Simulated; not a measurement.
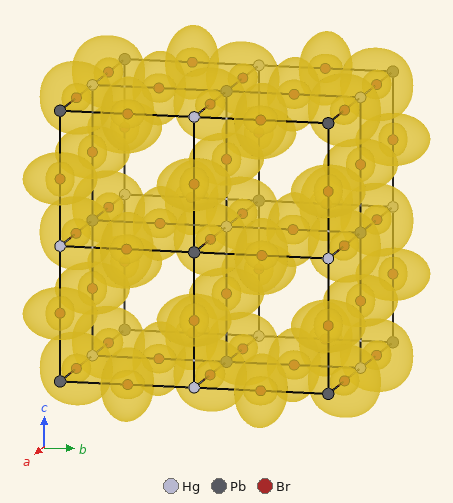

The picture shows: HgPbBr6. Isosurface of the electron localisation function at 0.7 (yellow), seen slightly off an axis. Only the valence region is drawn (cores and ρ < 0.01 e/Å³ removed). Sticks mark near contacts.

Space group Fm-3m; a cell that goes back to a database of computed crystals (as listed there, or changed since), not necessarily the ambient phase; started from the MgZrF6-225 prototype, which need not be the ambient phase.

Theory: DFT, PBEsol, plane waves, PAW.

In a PAW calculation such maps are meaningful between the atoms, not at the nuclei.

> Identify the bonds, lone pairs and shells in this picture.

At this value the surface marks out 24 regions wrapped around Br (the valence shell of each), counted in one cell of 32 atoms. Regions shared between cells count once. Along the contacts the grid gives the following. Hg–Br (2.72 Å): the ELF is about 0.25 at the midpoint. Pb–Br (2.77 Å): the ELF is about 0.35 at the midpoint.

Cost: the PBEsol relaxation behind this (8 atoms in its input) took 14 s of wall time on 4 threads of Arm Neoverse V1, with a peak memory of 0.79 GiB. The host was shared, so the time is rough. The program was a development build.
